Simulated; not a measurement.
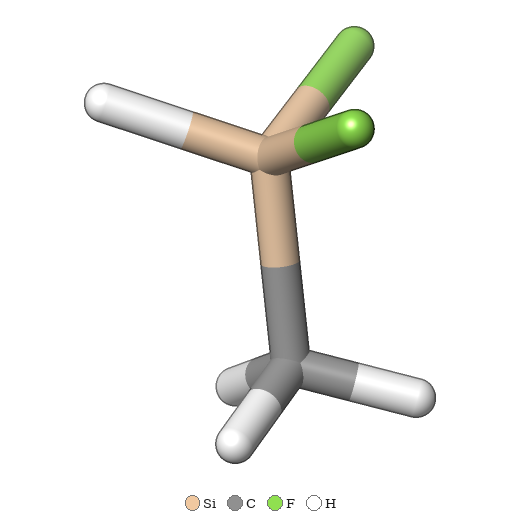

Computed geometry: PBE0-D4/def2-TZVP optimisation. Properties computed with RKS PBE-D4/def2-TZVPP.

What is the dispersion correction?

Answer. −12.1 kJ/mol.

The PBE-D4/def2-TZVPP run behind this (8 atoms in its input) needed 1.1 s of wall time on 4 threads of Arm Neoverse V1. The host was shared, and the program was a development build.
